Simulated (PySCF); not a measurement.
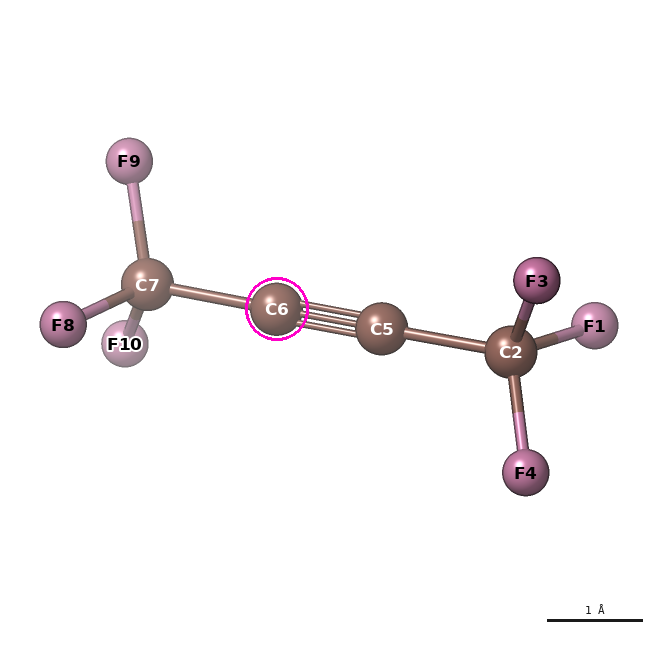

Orthographic view. Depth is shown by fading: the farther an atom, the more it takes the colour of the background. The computed structure is the end point of a PBE0-D3(BJ)/def2-TZVP optimisation. No frequency run is at hand to confirm it as a minimum.

**Name the neighbours of the circled atom.**

The circled atom is C6; it is bonded to C5, C7.

**What is the shortest path along bonds from the circled atom to F3?**

C6–C5–C2–F3, 3 bonds; through space the two are 3.37 Å apart.

**Which atom is farthest from the viewer?**

F10, 1.8 Å behind the mean position.

**Of F1 and C2, which is nearer the viewer?**

C2; the bond to F1 points away from the viewer, so it looks shorter than its 1.33 Å.

Time and hardware: the PBE0-D3(BJ)/def2-TZVP geometry optimisation behind this (10 atoms in its input) took 3.5 min of wall time on one thread of AMD EPYC 9R45, with a peak memory of 1.7 GiB. The host was shared with other jobs, which can slow a run.
